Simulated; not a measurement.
Run report: CH₆ClSi, molecular dynamics (part 1 of 3)

The run: molecular dynamics of CH₆ClSi, multiplicity 2. Method and program: UKS PBE0/def2-SVP.

It belongs to a series of runs on one base structure; here: dynamics from the highest image of the converged band. Figures and captions count atoms from 1; the log counts them from 0 in places.

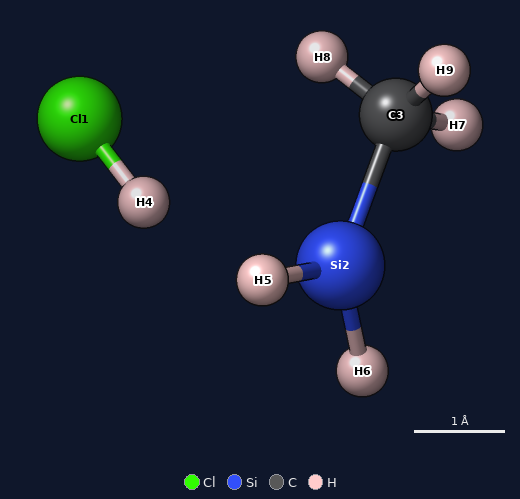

The structure as given in the input (ball-and-stick view, seen at a tilt; atoms are numbered from 1 in the order of the input). Bond lengths as drawn: Cl–H 1.30 Å, C–H 1.10 Å, C–Si 1.88 Å and H–Si 1.48 Å.

### Input file
```yaml
crystal:
  periodic: [false, false, false]
  atoms:
    - { symbol: Cl, position_ang: [1.776078, 1.349749, 1.971164] }
    - { symbol: Si, position_ang: [-0.476402, -1.081001, 0.042843] }
    - { symbol: C, position_ang: [-0.339957, 0.44097, -1.045558] }
    - { symbol: H, position_ang: [1.001796, 0.326689, 1.74748] }
    - { symbol: H, position_ang: [0.614908, -2.083587, 0.088769] }
    - { symbol: H, position_ang: [-1.607072, -1.235597, 0.987735] }
    - { symbol: H, position_ang: [-1.281047, 1.007962, -0.98517] }
    - { symbol: H, position_ang: [0.47634, 1.098652, -0.708196] }
    - { symbol: H, position_ang: [-0.164843, 0.176161, -2.099067] }
magnetization:
  spin_polarized: true
  initial_magnetization: 1
basis:
  gaussian: { orbitals: def2-SVP }
hamiltonian:
  xc: pbe0
md:
  timestep: 0.5
  n_steps: 200
  ensemble: nve
  temperature: 100.0
  initial_velocities: maxwell_boltzmann
  seed: 2396
```

Run on 2 threads of Intel Xeon (Sapphire Rapids), 16 GiB of memory available, shared host.

Command:
```bash
dft run input.yaml --threads 2 --pin off --max-ram 3072MiB --backend cpu --events-out ev --progress --plain --runs-dir out
```

### The program's output
```
Engine: dft, x86_64-unknown-linux-gnu
Functional definition: PBE0
  parameter a = 0.25
  parameter kappa = 0.804
  parameter beta = 0.06672455060314922
  exchange = (1 - a)*pbe_x(kappa = kappa, mu = beta*pi^2/3) + a*exact_x
  correlation = pbe_c(beta = beta)
833 factors; integrals over basis functions are off by at most 3.6e-4 eV
mean field evaluation 1: about -21513.8821 eV, gradient 2.7e1 eV
mean field evaluation 2: about -21512.5202 eV, gradient 3.0e1 eV
mean field evaluation 4: about -21517.5167 eV, gradient 5.5e-1 eV
mean field evaluation 8: about -21517.5239 eV, gradient 4.9e-2 eV
mean field evaluation 16: about -21517.5239 eV, gradient 7.4e-5 eV
mean field -21517.52390641 eV, -790.7544184590 hartree, gradient 7.4e-5 eV, S^2 0.756295; 0 other end points of the search recorded, 0 dependent functions left out
the calculation of the forces begins
reference -21517.52393184 eV, -790.7544193934 hartree; 22, 21 occupied and 58, 59 virtual orbitals, 833 factors
md step     0: t =     0.00 fs  T =   100.0 K  F+E_penalty+E_count = -21517.52390641 eV  E_kin = 0.090482 eV  conserved = -21517.43342441 eV  (27 SCF iters)
these checks for a lower state are left out or cut short: starts, cluster_reference, orbital_swaps, neighbouring_geometries, increment
833 factors; integrals over basis functions are off by at most 3.7e-4 eV
mean field -21517.52163564 eV, -790.7543350098 hartree, gradient 2.0e-5 eV, S^2 0.756351; 0 other end points of the search recorded, 0 dependent functions left out
the calculation of the forces begins
reference -21517.52166108 eV, -790.7543359447 hartree; 22, 21 occupied and 58, 59 virtual orbitals, 833 factors
md step     1: t =     0.50 fs  T =    97.5 K  F+E_penalty+E_count = -21517.52163564 eV  E_kin = 0.088244 eV  conserved = -21517.43339124 eV  (26 SCF iters)
[... from here on the SCF iterations and repeated set-up lines of each step are left out, up to the last step ...]
md step     2: t =     1.00 fs  T =    90.5 K  F+E_penalty+E_count = -21517.51514106 eV  E_kin = 0.081843 eV  conserved = -21517.43329781 eV  (26 SCF iters)
md step     3: t =     1.50 fs  T =    80.4 K  F+E_penalty+E_count = -21517.50589282 eV  E_kin = 0.072724 eV  conserved = -21517.43316889 eV  (26 SCF iters)
md step     4: t =     2.00 fs  T =    69.5 K  F+E_penalty+E_count = -21517.49592148 eV  E_kin = 0.062883 eV  conserved = -21517.43303837 eV  (26 SCF iters)
md step     5: t =     2.50 fs  T =    60.1 K  F+E_penalty+E_count = -21517.48728982 eV  E_kin = 0.054351 eV  conserved = -21517.43293856 eV  (26 SCF iters)
md step     6: t =     3.00 fs  T =    53.8 K  F+E_penalty+E_count = -21517.48157179 eV  E_kin = 0.048678 eV  conserved = -21517.43289406 eV  (25 SCF iters)
md step     7: t =     3.50 fs  T =    51.5 K  F+E_penalty+E_count = -21517.47947164 eV  E_kin = 0.046559 eV  conserved = -21517.43291292 eV  (25 SCF iters)
md step     8: t =     4.00 fs  T =    52.7 K  F+E_penalty+E_count = -21517.48069815 eV  E_kin = 0.047713 eV  conserved = -21517.43298493 eV  (25 SCF iters)
md step     9: t =     4.50 fs  T =    56.4 K  F+E_penalty+E_count = -21517.48412357 eV  E_kin = 0.051038 eV  conserved = -21517.43308534 eV  (26 SCF iters)
md step    10: t =     5.00 fs  T =    60.8 K  F+E_penalty+E_count = -21517.48817119 eV  E_kin = 0.054988 eV  conserved = -21517.43318289 eV  (26 SCF iters)
md step    11: t =     5.50 fs  T =    64.2 K  F+E_penalty+E_count = -21517.49130576 eV  E_kin = 0.058056 eV  conserved = -21517.43324944 eV  (26 SCF iters)
md step    12: t =     6.00 fs  T =    65.4 K  F+E_penalty+E_count = -21517.49247600 eV  E_kin = 0.059208 eV  conserved = -21517.43326813 eV  (26 SCF iters)
md step    13: t =     6.50 fs  T =    64.3 K  F+E_penalty+E_count = -21517.49138039 eV  E_kin = 0.058143 eV  conserved = -21517.43323738 eV  (26 SCF iters)
md step    14: t =     7.00 fs  T =    61.1 K  F+E_penalty+E_count = -21517.48848768 eV  E_kin = 0.055315 eV  conserved = -21517.43317256 eV  (26 SCF iters)
md step    15: t =     7.50 fs  T =    57.2 K  F+E_penalty+E_count = -21517.48481013 eV  E_kin = 0.051713 eV  conserved = -21517.43309758 eV  (26 SCF iters)
md step    16: t =     8.00 fs  T =    53.6 K  F+E_penalty+E_count = -21517.48152505 eV  E_kin = 0.048487 eV  conserved = -21517.43303776 eV  (25 SCF iters)
md step    17: t =     8.50 fs  T =    51.5 K  F+E_penalty+E_count = -21517.47957862 eV  E_kin = 0.046569 eV  conserved = -21517.43301005 eV  (25 SCF iters)
md step    18: t =     9.00 fs  T =    51.3 K  F+E_penalty+E_count = -21517.47941826 eV  E_kin = 0.046401 eV  conserved = -21517.43301769 eV  (25 SCF iters)
md step    19: t =     9.50 fs  T =    52.9 K  F+E_penalty+E_count = -21517.48093503 eV  E_kin = 0.047883 eV  conserved = -21517.43305164 eV  (26 SCF iters)
md step    20: t =    10.00 fs  T =    55.8 K  F+E_penalty+E_count = -21517.48359993 eV  E_kin = 0.050503 eV  conserved = -21517.43309650 eV  (29 SCF iters)
md step    21: t =    10.50 fs  T =    59.2 K  F+E_penalty+E_count = -21517.48670317 eV  E_kin = 0.053565 eV  conserved = -21517.43313773 eV  (26 SCF iters)
md step    22: t =    11.00 fs  T =    62.4 K  F+E_penalty+E_count = -21517.48958680 eV  E_kin = 0.056421 eV  conserved = -21517.43316582 eV  (26 SCF iters)
md step    23: t =    11.50 fs  T =    64.8 K  F+E_penalty+E_count = -21517.49180164 eV  E_kin = 0.058625 eV  conserved = -21517.43317705 eV  (26 SCF iters)
md step    24: t =    12.00 fs  T =    66.3 K  F+E_penalty+E_count = -21517.49317491 eV  E_kin = 0.060003 eV  conserved = -21517.43317147 eV  (26 SCF iters)
md step    25: t =    12.50 fs  T =    67.0 K  F+E_penalty+E_count = -21517.49381104 eV  E_kin = 0.060659 eV  conserved = -21517.43315163 eV  (26 SCF iters)
md step    26: t =    13.00 fs  T =    67.3 K  F+E_penalty+E_count = -21517.49404571 eV  E_kin = 0.060923 eV  conserved = -21517.43312268 eV  (27 SCF iters)
md step    27: t =    13.50 fs  T =    67.7 K  F+E_penalty+E_count = -21517.49435479 eV  E_kin = 0.061262 eV  conserved = -21517.43309312 eV  (26 SCF iters)
md step    28: t =    14.00 fs  T =    68.7 K  F+E_penalty+E_count = -21517.49521233 eV  E_kin = 0.062138 eV  conserved = -21517.43307421 eV  (26 SCF iters)
md step    29: t =    14.50 fs  T =    70.6 K  F+E_penalty+E_count = -21517.49691272 eV  E_kin = 0.063836 eV  conserved = -21517.43307627 eV  (26 SCF iters)
md step    30: t =    15.00 fs  T =    73.3 K  F+E_penalty+E_count = -21517.49941462 eV  E_kin = 0.066311 eV  conserved = -21517.43310323 eV  (26 SCF iters)
md step    31: t =    15.50 fs  T =    76.4 K  F+E_penalty+E_count = -21517.50228979 eV  E_kin = 0.069142 eV  conserved = -21517.43314802 eV  (26 SCF iters)
md step    32: t =    16.00 fs  T =    79.2 K  F+E_penalty+E_count = -21517.50484169 eV  E_kin = 0.071648 eV  conserved = -21517.43319342 eV  (26 SCF iters)
md step    33: t =    16.50 fs  T =    80.9 K  F+E_penalty+E_count = -21517.50638117 eV  E_kin = 0.073165 eV  conserved = -21517.43321643 eV  (26 SCF iters)
md step    34: t =    17.00 fs  T =    81.1 K  F+E_penalty+E_count = -21517.50656630 eV  E_kin = 0.073365 eV  conserved = -21517.43320150 eV  (26 SCF iters)
md step    35: t =    17.50 fs  T =    80.1 K  F+E_penalty+E_count = -21517.50564298 eV  E_kin = 0.072496 eV  conserved = -21517.43314701 eV  (26 SCF iters)
md step    36: t =    18.00 fs  T =    78.9 K  F+E_penalty+E_count = -21517.50446538 eV  E_kin = 0.071397 eV  conserved = -21517.43306816 eV  (26 SCF iters)
md step    37: t =    18.50 fs  T =    78.8 K  F+E_penalty+E_count = -21517.50425986 eV  E_kin = 0.071269 eV  conserved = -21517.43299118 eV  (26 SCF iters)
md step    38: t =    19.00 fs  T =    81.0 K  F+E_penalty+E_count = -21517.50622020 eV  E_kin = 0.073278 eV  conserved = -21517.43294253 eV  (26 SCF iters)
md step    39: t =    19.50 fs  T =    86.4 K  F+E_penalty+E_count = -21517.51110090 eV  E_kin = 0.078163 eV  conserved = -21517.43293781 eV  (26 SCF iters)
md step    40: t =    20.00 fs  T =    95.0 K  F+E_penalty+E_count = -21517.51897274 eV  E_kin = 0.085996 eV  conserved = -21517.43297689 eV  (26 SCF iters)
md step    41: t =    20.50 fs  T =   106.3 K  F+E_penalty+E_count = -21517.52922067 eV  E_kin = 0.096175 eV  conserved = -21517.43304591 eV  (26 SCF iters)
md step    42: t =    21.00 fs  T =   119.0 K  F+E_penalty+E_count = -21517.54075450 eV  E_kin = 0.107630 eV  conserved = -21517.43312446 eV  (26 SCF iters)
md step    43: t =    21.50 fs  T =   131.7 K  F+E_penalty+E_count = -21517.55232506 eV  E_kin = 0.119132 eV  conserved = -21517.43319293 eV  (27 SCF iters)
md step    44: t =    22.00 fs  T =   143.2 K  F+E_penalty+E_count = -21517.56282963 eV  E_kin = 0.129590 eV  conserved = -21517.43323919 eV  (26 SCF iters)
md step    45: t =    22.50 fs  T =   152.8 K  F+E_penalty+E_count = -21517.57152172 eV  E_kin = 0.138265 eV  conserved = -21517.43325692 eV  (26 SCF iters)
md step    46: t =    23.00 fs  T =   160.1 K  F+E_penalty+E_count = -21517.57811248 eV  E_kin = 0.144866 eV  conserved = -21517.43324621 eV  (26 SCF iters)
md step    47: t =    23.50 fs  T =   165.3 K  F+E_penalty+E_count = -21517.58277398 eV  E_kin = 0.149563 eV  conserved = -21517.43321107 eV  (26 SCF iters)
md step    48: t =    24.00 fs  T =   169.0 K  F+E_penalty+E_count = -21517.58607450 eV  E_kin = 0.152916 eV  conserved = -21517.43315847 eV  (26 SCF iters)
md step    49: t =    24.50 fs  T =   172.1 K  F+E_penalty+E_count = -21517.58886231 eV  E_kin = 0.155764 eV  conserved = -21517.43309868 eV  (26 SCF iters)
md step    50: t =    25.00 fs  T =   175.8 K  F+E_penalty+E_count = -21517.59209860 eV  E_kin = 0.159054 eV  conserved = -21517.43304498 eV  (27 SCF iters)
md step    51: t =    25.50 fs  T =   180.8 K  F+E_penalty+E_count = -21517.59664408 eV  E_kin = 0.163632 eV  conserved = -21517.43301245 eV  (27 SCF iters)
md step    52: t =    26.00 fs  T =   187.9 K  F+E_penalty+E_count = -21517.60302521 eV  E_kin = 0.170012 eV  conserved = -21517.43301354 eV  (26 SCF iters)
md step    53: t =    26.50 fs  T =   196.9 K  F+E_penalty+E_count = -21517.61124577 eV  E_kin = 0.178193 eV  conserved = -21517.43305254 eV  (26 SCF iters)
md step    54: t =    27.00 fs  T =   207.3 K  F+E_penalty+E_count = -21517.62072901 eV  E_kin = 0.187608 eV  conserved = -21517.43312101 eV  (26 SCF iters)
md step    55: t =    27.50 fs  T =   218.0 K  F+E_penalty+E_count = -21517.63045067 eV  E_kin = 0.197251 eV  conserved = -21517.43319953 eV  (26 SCF iters)
md step    56: t =    28.00 fs  T =   227.6 K  F+E_penalty+E_count = -21517.63923896 eV  E_kin = 0.205974 eV  conserved = -21517.43326448 eV  (26 SCF iters)
md step    57: t =    28.50 fs  T =   235.2 K  F+E_penalty+E_count = -21517.64613009 eV  E_kin = 0.212831 eV  conserved = -21517.43329885 eV  (27 SCF iters)
md step    58: t =    29.00 fs  T =   240.2 K  F+E_penalty+E_count = -21517.65062449 eV  E_kin = 0.217325 eV  conserved = -21517.43329956 eV  (27 SCF iters)
md step    59: t =    29.50 fs  T =   242.5 K  F+E_penalty+E_count = -21517.65273884 eV  E_kin = 0.219463 eV  conserved = -21517.43327612 eV  (27 SCF iters)
md step    60: t =    30.00 fs  T =   242.7 K  F+E_penalty+E_count = -21517.65286415 eV  E_kin = 0.219620 eV  conserved = -21517.43324446 eV  (27 SCF iters)
md step    61: t =    30.50 fs  T =   241.3 K  F+E_penalty+E_count = -21517.65153056 eV  E_kin = 0.218314 eV  conserved = -21517.43321652 eV  (26 SCF iters)
md step    62: t =    31.00 fs  T =   238.7 K  F+E_penalty+E_count = -21517.64921462 eV  E_kin = 0.216017 eV  conserved = -21517.43319771 eV  (26 SCF iters)
md step    63: t =    31.50 fs  T =   235.5 K  F+E_penalty+E_count = -21517.64625548 eV  E_kin = 0.213069 eV  conserved = -21517.43318610 eV  (26 SCF iters)
md step    64: t =    32.00 fs  T =   231.8 K  F+E_penalty+E_count = -21517.64287873 eV  E_kin = 0.209701 eV  conserved = -21517.43317730 eV  (29 SCF iters)
md step    65: t =    32.50 fs  T =   227.8 K  F+E_penalty+E_count = -21517.63926127 eV  E_kin = 0.206093 eV  conserved = -21517.43316804 eV  (25 SCF iters)
md step    66: t =    33.00 fs  T =   223.7 K  F+E_penalty+E_count = -21517.63557540 eV  E_kin = 0.202416 eV  conserved = -21517.43315930 eV  (25 SCF iters)
md step    67: t =    33.50 fs  T =   219.7 K  F+E_penalty+E_count = -21517.63197731 eV  E_kin = 0.198823 eV  conserved = -21517.43315479 eV  (26 SCF iters)
md step    68: t =    34.00 fs  T =   215.9 K  F+E_penalty+E_count = -21517.62855403 eV  E_kin = 0.195396 eV  conserved = -21517.43315826 eV  (26 SCF iters)
md step    69: t =    34.50 fs  T =   212.3 K  F+E_penalty+E_count = -21517.62526599 eV  E_kin = 0.192095 eV  conserved = -21517.43317137 eV  (26 SCF iters)
md step    70: t =    35.00 fs  T =   208.6 K  F+E_penalty+E_count = -21517.62192302 eV  E_kin = 0.188731 eV  conserved = -21517.43319210 eV  (26 SCF iters)
md step    71: t =    35.50 fs  T =   204.5 K  F+E_penalty+E_count = -21517.61821507 eV  E_kin = 0.185000 eV  conserved = -21517.43321535 eV  (26 SCF iters)
md step    72: t =    36.00 fs  T =   199.5 K  F+E_penalty+E_count = -21517.61378963 eV  E_kin = 0.180554 eV  conserved = -21517.43323532 eV  (26 SCF iters)
md step    73: t =    36.50 fs  T =   193.5 K  F+E_penalty+E_count = -21517.60834205 eV  E_kin = 0.175095 eV  conserved = -21517.43324738 eV  (25 SCF iters)
md step    74: t =    37.00 fs  T =   186.1 K  F+E_penalty+E_count = -21517.60168278 eV  E_kin = 0.168432 eV  conserved = -21517.43325060 eV  (26 SCF iters)
md step    75: t =    37.50 fs  T =   177.4 K  F+E_penalty+E_count = -21517.59375654 eV  E_kin = 0.160510 eV  conserved = -21517.43324635 eV  (26 SCF iters)
md step    76: t =    38.00 fs  T =   167.3 K  F+E_penalty+E_count = -21517.58462704 eV  E_kin = 0.151392 eV  conserved = -21517.43323535 eV  (26 SCF iters)
md step    77: t =    38.50 fs  T =   156.1 K  F+E_penalty+E_count = -21517.57446553 eV  E_kin = 0.141248 eV  conserved = -21517.43321729 eV  (26 SCF iters)
md step    78: t =    39.00 fs  T =   144.1 K  F+E_penalty+E_count = -21517.56356434 eV  E_kin = 0.130375 eV  conserved = -21517.43318925 eV  (26 SCF iters)
md step    79: t =    39.50 fs  T =   131.8 K  F+E_penalty+E_count = -21517.55237255 eV  E_kin = 0.119222 eV  conserved = -21517.43315043 eV  (26 SCF iters)
md step    80: t =    40.00 fs  T =   119.8 K  F+E_penalty+E_count = -21517.54150138 eV  E_kin = 0.108397 eV  conserved = -21517.43310440 eV  (26 SCF iters)
md step    81: t =    40.50 fs  T =   109.0 K  F+E_penalty+E_count = -21517.53166243 eV  E_kin = 0.098602 eV  conserved = -21517.43306053 eV  (25 SCF iters)
md step    82: t =    41.00 fs  T =   100.0 K  F+E_penalty+E_count = -21517.52353555 eV  E_kin = 0.090508 eV  conserved = -21517.43302801 eV  (26 SCF iters)
md step    83: t =    41.50 fs  T =    93.5 K  F+E_penalty+E_count = -21517.51762652 eV  E_kin = 0.084614 eV  conserved = -21517.43301299 eV  (26 SCF iters)
md step    84: t =    42.00 fs  T =    89.7 K  F+E_penalty+E_count = -21517.51417312 eV  E_kin = 0.081157 eV  conserved = -21517.43301617 eV  (26 SCF iters)
md step    85: t =    42.50 fs  T =    88.5 K  F+E_penalty+E_count = -21517.51313528 eV  E_kin = 0.080102 eV  conserved = -21517.43303299 eV  (26 SCF iters)
md step    86: t =    43.00 fs  T =    89.7 K  F+E_penalty+E_count = -21517.51425970 eV  E_kin = 0.081203 eV  conserved = -21517.43305705 eV  (26 SCF iters)
md step    87: t =    43.50 fs  T =    92.9 K  F+E_penalty+E_count = -21517.51717564 eV  E_kin = 0.084093 eV  conserved = -21517.43308277 eV  (29 SCF iters)
md step    88: t =    44.00 fs  T =    97.7 K  F+E_penalty+E_count = -21517.52147888 eV  E_kin = 0.088372 eV  conserved = -21517.43310722 eV  (26 SCF iters)
md step    89: t =    44.50 fs  T =   103.5 K  F+E_penalty+E_count = -21517.52677660 eV  E_kin = 0.093646 eV  conserved = -21517.43313027 eV  (27 SCF iters)
md step    90: t =    45.00 fs  T =   110.0 K  F+E_penalty+E_count = -21517.53269125 eV  E_kin = 0.099538 eV  conserved = -21517.43315329 eV  (26 SCF iters)
md step    91: t =    45.50 fs  T =   116.8 K  F+E_penalty+E_count = -21517.53884325 eV  E_kin = 0.105666 eV  conserved = -21517.43317752 eV  (26 SCF iters)
md step    92: t =    46.00 fs  T =   123.4 K  F+E_penalty+E_count = -21517.54484072 eV  E_kin = 0.111640 eV  conserved = -21517.43320069 eV  (26 SCF iters)
md step    93: t =    46.50 fs  T =   129.4 K  F+E_penalty+E_count = -21517.55030889 eV  E_kin = 0.117090 eV  conserved = -21517.43321871 eV  (26 SCF iters)
md step    94: t =    47.00 fs  T =   134.5 K  F+E_penalty+E_count = -21517.55495961 eV  E_kin = 0.121734 eV  conserved = -21517.43322540 eV  (26 SCF iters)
md step    95: t =    47.50 fs  T =   138.7 K  F+E_penalty+E_count = -21517.55868692 eV  E_kin = 0.125471 eV  conserved = -21517.43321548 eV  (27 SCF iters)
md step    96: t =    48.00 fs  T =   142.0 K  F+E_penalty+E_count = -21517.56164379 eV  E_kin = 0.128454 eV  conserved = -21517.43318933 eV  (26 SCF iters)
md step    97: t =    48.50 fs  T =   144.9 K  F+E_penalty+E_count = -21517.56424436 eV  E_kin = 0.131093 eV  conserved = -21517.43315135 eV  (26 SCF iters)
md step    98: t =    49.00 fs  T =   148.1 K  F+E_penalty+E_count = -21517.56707754 eV  E_kin = 0.133964 eV  conserved = -21517.43311308 eV  (25 SCF iters)
md step    99: t =    49.50 fs  T =   152.1 K  F+E_penalty+E_count = -21517.57073490 eV  E_kin = 0.137648 eV  conserved = -21517.43308673 eV  (25 SCF iters)
md step   100: t =    50.00 fs  T =   157.5 K  F+E_penalty+E_count = -21517.57562071 eV  E_kin = 0.142539 eV  conserved = -21517.43308140 eV  (26 SCF iters)
md step   101: t =    50.50 fs  T =   164.4 K  F+E_penalty+E_count = -21517.58180991 eV  E_kin = 0.148710 eV  conserved = -21517.43309989 eV  (26 SCF iters)
md step   102: t =    51.00 fs  T =   172.3 K  F+E_penalty+E_count = -21517.58900205 eV  E_kin = 0.155864 eV  conserved = -21517.43313828 eV  (26 SCF iters)
md step   103: t =    51.50 fs  T =   180.6 K  F+E_penalty+E_count = -21517.59658048 eV  E_kin = 0.163393 eV  conserved = -21517.43318774 eV  (26 SCF iters)
md step   104: t =    52.00 fs  T =   188.5 K  F+E_penalty+E_count = -21517.60375187 eV  E_kin = 0.170515 eV  conserved = -21517.43323640 eV  (26 SCF iters)
```

The PBE0/def2-SVP dynamics run behind this (9 atoms in its input) took 5 min on 2 threads of Intel Xeon Platinum 8488C (Sapphire Rapids). The machine was shared with other jobs. The program was a development build.
